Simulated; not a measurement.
# Run report: C₂H₇NSi, geometry relaxation

The run: geometry relaxation of C₂H₇NSi, SMILES C=N[SiH2]C. Method and program: wB97X-V/def2-SVP, RKS.

The geometry comes from this level: PBE0-D4/def2-TZVP. Figures and captions count atoms from 1; the log counts them from 0 in places.

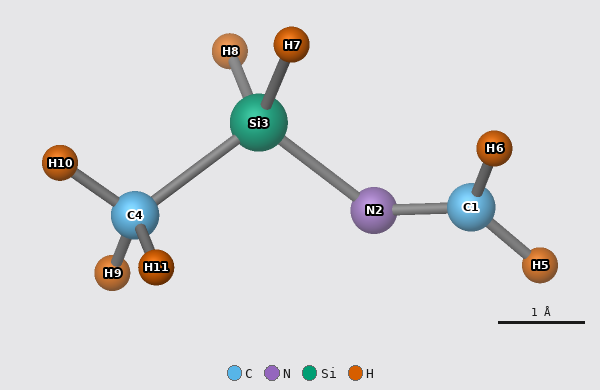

*The structure as given in the input (ball-and-stick view, seen on its broad side; atoms are numbered from 1 in the order of the input).*

Bond lengths as drawn: C–H 1.09 to 1.10 Å, C–N 1.26 Å, C–Si 1.86 Å, H–Si 1.49 to 1.50 Å and N–Si 1.75 Å.

### Input file
```yaml
crystal:
  periodic: [false, false, false]
  atoms:
    - {symbol: C, position_ang: [-0.763200, 2.027200, 0.389900]}
    - {symbol: "N", position_ang: [-0.749500, 1.001600, -0.336400]}
    - {symbol: Si, position_ang: [-0.379200, -0.602800, 0.247400]}
    - {symbol: C, position_ang: [1.068600, -1.271000, -0.713200]}
    - {symbol: H, position_ang: [-0.997700, 3.009000, -0.039500]}
    - {symbol: H, position_ang: [-0.550300, 2.023600, 1.471900]}
    - {symbol: H, position_ang: [-0.075100, -0.581600, 1.713400]}
    - {symbol: H, position_ang: [-1.590400, -1.434700, 0.023400]}
    - {symbol: H, position_ang: [0.849500, -1.270200, -1.783000]}
    - {symbol: H, position_ang: [1.292800, -2.296000, -0.407900]}
    - {symbol: H, position_ang: [1.959900, -0.662200, -0.545500]}
basis:
  gaussian:
    orbitals: def2-SVP
hamiltonian:
  xc: {name: wB97X-V}
relax: {}
```

Launched with:
```bash
dft run molecule.yaml --threads 1 --pin off --max-ram 3480MiB --events-out events.jsonl --progress --plain --runs-dir runs
```

### Output
```
The last accepted step is kept in runs//last_step.txt (removed where the run ends without a failure and the disk answers)
Functional definition: wB97X-V
  name "wB97X-V"
  parameter omega = 0.3/bohr
  parameter cx = 0.167
  parameter cx1 = 0.603
  parameter cx2 = 1.194
  parameter css0 = 0.556
  parameter css1 = -0.257
  parameter cos0 = 1.219
  parameter cos1 = -1.850
  parameter b = 6.0
  parameter c = 0.01
  exchange = spin_sum(e_x_unif_sr(omega)*poly(b97_u_x, 1 - cx, cx1, cx2)) + cx*exact_x_sr(omega) + exact_x_lr(omega)
  correlation = spin_sum(e_c_pw_same_spin*poly(b97_u_same, css0, css1))
      + integral(e_c_pw_opposite_spin*poly(b97_u_opposite, cos0, cos1)) + vv10(b, c)
1045 factors; integrals over basis functions are off by at most 4.6e-4 eV
356 factors; integrals over basis functions are off by at most 3.9e-7 eV
mean field evaluation 1: about -11544.2060 eV, gradient 4.1e1 eV
mean field evaluation 2: about -11544.8770 eV, gradient 3.8e1 eV
mean field evaluation 4: about -11547.9927 eV, gradient 1.7e0 eV
mean field evaluation 8: about -11548.0180 eV, gradient 7.0e-2 eV
mean field evaluation 16: about -11548.0181 eV, gradient 7.0e-5 eV
mean field -11548.01805146 eV, -424.3818358633 hartree, gradient 7.0e-5 eV, S^2 0.000000; 0 other end points of the search recorded, 0 dependent functions left out
the calculation of the forces begins
reference -11548.01804968 eV, -424.3818357979 hartree; 20, 20 occupied and 75, 75 virtual orbitals, 1045 factors
relax step   1: F+E_penalty+E_count = -11548.01805146 eV  Δ(F+E_penalty+E_count) = +0.000e0 eV  max|allowed force component| = 3.786e-1 eV/Å  Δτ_max = 0.0000 Å  (26 SCF iters, accepted)
these checks for a lower state are left out or cut short: starts, cluster_reference, orbital_swaps, neighbouring_geometries, increment
1045 factors; integrals over basis functions are off by at most 4.8e-4 eV
356 factors; integrals over basis functions are off by at most 3.9e-7 eV
mean field -11548.03422198 eV, -424.3824301190 hartree, gradient 6.6e-5 eV, S^2 0.000000; 0 other end points of the search recorded, 0 dependent functions left out
the calculation of the forces begins
reference -11548.03422020 eV, -424.3824300535 hartree; 20, 20 occupied and 75, 75 virtual orbitals, 1045 factors
relax step   2: F+E_penalty+E_count = -11548.03422198 eV  Δ(F+E_penalty+E_count) = -1.617e-2 eV  max|allowed force component| = 1.640e-1 eV/Å  Δτ_max = 0.0217 Å  (29 SCF iters, accepted)
these checks for a lower state are left out or cut short: starts, cluster_reference, orbital_swaps, neighbouring_geometries, increment
1045 factors; integrals over basis functions are off by at most 4.9e-4 eV
356 factors; integrals over basis functions are off by at most 4.0e-7 eV
mean field -11548.03595396 eV, -424.3824937680 hartree, gradient 1.1e-5 eV, S^2 0.000000; 0 other end points of the search recorded, 0 dependent functions left out
the calculation of the forces begins
reference -11548.03595217 eV, -424.3824937023 hartree; 20, 20 occupied and 75, 75 virtual orbitals, 1045 factors
relax step   3: F+E_penalty+E_count = -11548.03595396 eV  Δ(F+E_penalty+E_count) = -1.732e-3 eV  max|allowed force component| = 6.111e-2 eV/Å  Δτ_max = 0.0104 Å  (28 SCF iters, accepted)
these checks for a lower state are left out or cut short: starts, cluster_reference, orbital_swaps, neighbouring_geometries, increment
1045 factors; integrals over basis functions are off by at most 4.9e-4 eV
356 factors; integrals over basis functions are off by at most 4.0e-7 eV
mean field evaluation 32: about -11548.0360 eV, gradient 1.9e-5 eV
mean field -11548.03597344 eV, -424.3824944842 hartree, gradient 1.9e-5 eV, S^2 0.000000; 0 other end points of the search recorded, 0 dependent functions left out
the calculation of the forces begins
reference -11548.03597166 eV, -424.3824944185 hartree; 20, 20 occupied and 75, 75 virtual orbitals, 1045 factors
relax step   4: F+E_penalty+E_count = -11548.03597344 eV  Δ(F+E_penalty+E_count) = -1.949e-5 eV  max|allowed force component| = 5.664e-2 eV/Å  Δτ_max = 0.0045 Å  (26 SCF iters, accepted)
these checks for a lower state are left out or cut short: starts, cluster_reference, orbital_swaps, neighbouring_geometries, increment
1045 factors; integrals over basis functions are off by at most 4.9e-4 eV
356 factors; integrals over basis functions are off by at most 4.0e-7 eV
mean field -11548.03492657 eV, -424.3824560123 hartree, gradient 6.7e-5 eV, S^2 0.000000; 0 other end points of the search recorded, 0 dependent functions left out
the calculation of the forces begins
reference -11548.03492479 eV, -424.3824559467 hartree; 20, 20 occupied and 75, 75 virtual orbitals, 1045 factors
relax step   5: F+E_penalty+E_count = -11548.03492657 eV  Δ(F+E_penalty+E_count) = +1.047e-3 eV  max|allowed force component| = 1.774e-1 eV/Å  Δτ_max = 0.0113 Å  (29 SCF iters, rejected (line search))
these checks for a lower state are left out or cut short: starts, cluster_reference, orbital_swaps, neighbouring_geometries, increment
1045 factors; integrals over basis functions are off by at most 4.9e-4 eV
356 factors; integrals over basis functions are off by at most 4.0e-7 eV
mean field -11548.03607234 eV, -424.3824981184 hartree, gradient 8.5e-5 eV, S^2 0.000000; 0 other end points of the search recorded, 0 dependent functions left out
the calculation of the forces begins
reference -11548.03607055 eV, -424.3824980528 hartree; 20, 20 occupied and 75, 75 virtual orbitals, 1045 factors
relax step   6: F+E_penalty+E_count = -11548.03607234 eV  Δ(F+E_penalty+E_count) = -9.889e-5 eV  max|allowed force component| = 5.366e-3 eV/Å  Δτ_max = 0.0030 Å  (23 SCF iters, accepted)
```

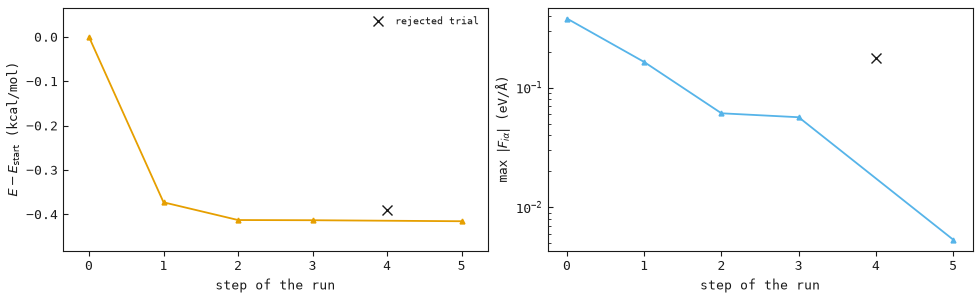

*Progress of the relaxation, step by step (the first geometry is step 0 here and step 1 in the log).*

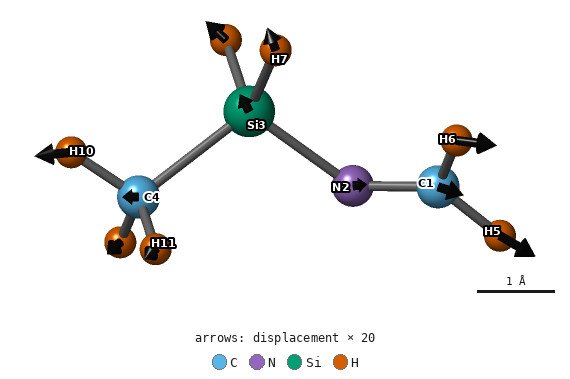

*The starting structure with the displacements as black arrows, magnified 20 times (ball-and-stick view, seen on its broad side). The two geometries are laid on each other by the best rigid fit.*

The largest moves after the best rigid fit, 0.028 Å, are those of H5 and H6. By element the largest moves are H 0.028 Å, C 0.018 Å, Si 0.013 Å, N 0.010 Å. Distances before and after: N2–Si3 1.747 → 1.764 Å, Si3–C4 1.862 → 1.873 Å, C1–H5 1.097 → 1.108 Å, C4–H10 1.093 → 1.103 Å. Over 5 geometry steps the energy falls by 0.42 kcal/mol. The largest force component goes from 0.38 to 0.0054 eV/Å. The line search rejected the trial step at point 4 (counted from 0) and went back. (Atoms are counted from 1 in the order of the input.)

```
1045 factors; integrals over basis functions are off by at most 4.9e-4 eV
356 factors; integrals over basis functions are off by at most 4.0e-7 eV
mean field -11548.03607234 eV, -424.3824981184 hartree, gradient 8.5e-5 eV, S^2 0.000000; 1 other end points of the search recorded, 0 dependent functions left out
the calculation of the forces begins
reference -11548.03607055 eV, -424.3824980528 hartree; 20, 20 occupied and 75, 75 virtual orbitals, 1045 factors
Total energy: -11548.03607055 eV, -424.3824980528 hartree
Atom 0 at    -0.767754     2.044531     0.390436 Å, force     0.001334    -0.002459     0.001386 eV/Å
Atom 1 at    -0.754334     1.009129    -0.333178 Å, force    -0.004913     0.000944    -0.001700 eV/Å
Atom 2 at    -0.384541    -0.613935     0.251747 Å, force     0.005366     0.002203    -0.000351 eV/Å
Atom 3 at     1.073418    -1.280335    -0.716152 Å, force     0.001278    -0.002726     0.001137 eV/Å
Atom 4 at    -1.002952     3.035577    -0.044846 Å, force     0.001096     0.000202    -0.000433 eV/Å
Atom 5 at    -0.553019     2.048951     1.483312 Å, force    -0.001002     0.001324     0.000532 eV/Å
Atom 6 at    -0.079193    -0.593547     1.723559 Å, force    -0.001083    -0.000585    -0.000104 eV/Å
Atom 7 at    -1.596340    -1.452883     0.023617 Å, force     0.000209     0.000528     0.000168 eV/Å
Atom 8 at     0.852270    -1.274558    -1.795847 Å, force     0.000555     0.000684     0.001073 eV/Å
Atom 9 at     1.305697    -2.315446    -0.415331 Å, force    -0.000870    -0.001540    -0.000956 eV/Å
Atom 10 at     1.972149    -0.664585    -0.546816 Å, force    -0.001969     0.001425    -0.000752 eV/Å
Dipole moment:     0.148747     0.070945     0.181875 e Å
```

### Trajectory as extended XYZ (Å, eV, eV/Å), 6 frames, from step=1 to step=6
```
11
Properties=species:S:1:pos:R:3:forces:R:3 step=1 energy=-11548.01805
C    -0.7632    2.0272    0.3899   -0.0248   0.1876   0.0320
N    -0.7495    1.0016   -0.3364   -0.0519  -0.0890  -0.3786
Si   -0.3792   -0.6028    0.2474   -0.0496  -0.2949   0.0940
C     1.0686   -1.2710   -0.7132   -0.1272   0.0273   0.1021
H    -0.9977    3.0090   -0.0395   -0.0760   0.3575  -0.1068
H    -0.5503    2.0236    1.4719    0.0696   0.0170   0.3596
H    -0.0751   -0.5816    1.7134    0.0244   0.0084   0.1146
H    -1.5904   -1.4347    0.0234   -0.0769  -0.0833  -0.0071
H     0.8495   -1.2702   -1.7830   -0.0665   0.0029  -0.3422
H     1.2928   -2.2960   -0.4079    0.0874  -0.3264   0.0853
H     1.9599   -0.6622   -0.5455    0.2915   0.1929   0.0470
11
Properties=species:S:1:pos:R:3:forces:R:3 step=2 energy=-11548.03422
C    -0.7675    2.0407    0.3925    0.0008  -0.0560  -0.0722
N    -0.7520    1.0078   -0.3347   -0.0437   0.1640  -0.0665
Si   -0.3828   -0.6078    0.2452   -0.0118  -0.1629   0.1140
C     1.0721   -1.2793   -0.7153   -0.0136   0.0065   0.0021
H    -1.0042    3.0297   -0.0396   -0.0168   0.0833  -0.0243
H    -0.5522    2.0404    1.4822    0.0140   0.0046   0.0926
H    -0.0769   -0.5857    1.7160    0.0038  -0.0010   0.0253
H    -1.5937   -1.4486    0.0234   -0.0141  -0.0054  -0.0105
H     0.8525   -1.2783   -1.7926   -0.0098  -0.0018  -0.0901
H     1.3014   -2.3110   -0.4093    0.0175  -0.0786   0.0212
H     1.9687   -0.6649   -0.5472    0.0737   0.0474   0.0085
11
Properties=species:S:1:pos:R:3:forces:R:3 step=3 energy=-11548.03595
C    -0.7674    2.0452    0.3911   -0.0333  -0.0344  -0.0047
N    -0.7530    1.0098   -0.3332    0.0077   0.0611  -0.0056
Si   -0.3826   -0.6115    0.2509   -0.0084  -0.0422   0.0204
C     1.0733   -1.2814   -0.7171    0.0144   0.0009  -0.0042
H    -1.0031    3.0363   -0.0439    0.0094   0.0008   0.0013
H    -0.5598    2.0468    1.4854    0.0128   0.0105  -0.0052
H    -0.0770   -0.5907    1.7234   -0.0001  -0.0013  -0.0111
H    -1.5946   -1.4510    0.0238    0.0029   0.0039   0.0026
H     0.8530   -1.2776   -1.7971   -0.0033   0.0021   0.0092
H     1.3035   -2.3164   -0.4140    0.0006   0.0024  -0.0013
H     1.9731   -0.6666   -0.5488   -0.0027  -0.0039  -0.0013
11
Properties=species:S:1:pos:R:3:forces:R:3 step=4 energy=-11548.03597
C    -0.7666    2.0445    0.3906   -0.0334  -0.0146  -0.0120
N    -0.7545    1.0085   -0.3326    0.0067   0.0566  -0.0059
Si   -0.3835   -0.6125    0.2515   -0.0087  -0.0444   0.0211
C     1.0731   -1.2804   -0.7168    0.0137  -0.0035  -0.0020
H    -1.0026    3.0355   -0.0448    0.0086  -0.0026  -0.0010
H    -0.5559    2.0487    1.4840    0.0137   0.0019   0.0048
H    -0.0789   -0.5924    1.7242    0.0013  -0.0006  -0.0118
H    -1.5950   -1.4524    0.0235    0.0015   0.0024   0.0024
H     0.8526   -1.2757   -1.7968   -0.0007   0.0048   0.0086
H     1.3046   -2.3156   -0.4153   -0.0015   0.0014   0.0007
H     1.9722   -0.6652   -0.5471   -0.0010  -0.0014  -0.0049
11
Properties=species:S:1:pos:R:3:forces:R:3 step=5 energy=-11548.03493 accepted=F
C    -0.7778    2.0444    0.3924    0.1774   0.0054  -0.0141
N    -0.7563    1.0101   -0.3331   -0.0465  -0.0138   0.0167
Si   -0.3846   -0.6139    0.2514    0.0018   0.0192  -0.0046
C     1.0742   -1.2808   -0.7163    0.0043   0.0034  -0.0086
H    -0.9968    3.0383   -0.0460   -0.0556  -0.0222   0.0205
H    -0.5521    2.0485    1.4841   -0.0648   0.0033  -0.0184
H    -0.0776   -0.5933    1.7233   -0.0048  -0.0003  -0.0071
H    -1.5965   -1.4535    0.0238    0.0080   0.0031   0.0014
H     0.8538   -1.2756   -1.7966   -0.0008  -0.0030   0.0166
H     1.3052   -2.3164   -0.4142   -0.0012   0.0162  -0.0064
H     1.9738   -0.6650   -0.5483   -0.0178  -0.0113   0.0039
11
Properties=species:S:1:pos:R:3:forces:R:3 step=6 energy=-11548.03607
C    -0.7678    2.0445    0.3904    0.0013  -0.0025   0.0014
N    -0.7543    1.0091   -0.3332   -0.0049   0.0009  -0.0017
Si   -0.3845   -0.6139    0.2517    0.0054   0.0022  -0.0004
C     1.0734   -1.2803   -0.7162    0.0013  -0.0027   0.0011
H    -1.0030    3.0356   -0.0448    0.0011   0.0002  -0.0004
H    -0.5530    2.0490    1.4833   -0.0010   0.0013   0.0005
H    -0.0792   -0.5935    1.7236   -0.0011  -0.0006  -0.0001
H    -1.5963   -1.4529    0.0236    0.0002   0.0005   0.0002
H     0.8523   -1.2746   -1.7958    0.0006   0.0007   0.0011
H     1.3057   -2.3154   -0.4153   -0.0009  -0.0015  -0.0010
H     1.9721   -0.6646   -0.5468   -0.0020   0.0014  -0.0008
```

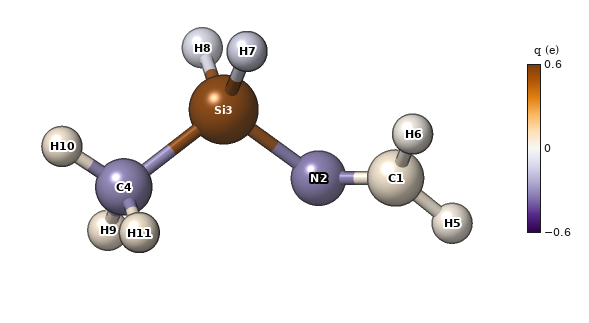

*Mulliken charges, as the colour of each atom (ball-and-stick view, seen at a tilt; atoms are numbered from 1 in the order of the input).*

By element: C −0.32 to +0.06, N −0.35, Si +0.57 and H −0.13 to +0.07 e.

### Results in brief

| quantity | value |
| --- | --- |
| outcome | converged |
| total energy | −424.382498 hartree |
| basis functions | 95 |
| largest force | 0.006 eV/Å |
| SCF solution under orbital rotations | stable |
| dipole moment | 1.18 D |
| hardware | 1 thread of Arm Neoverse V1, 24 GiB of memory available, shared host |
| wall time | 82 s |
| peak memory | 0.27 GiB |
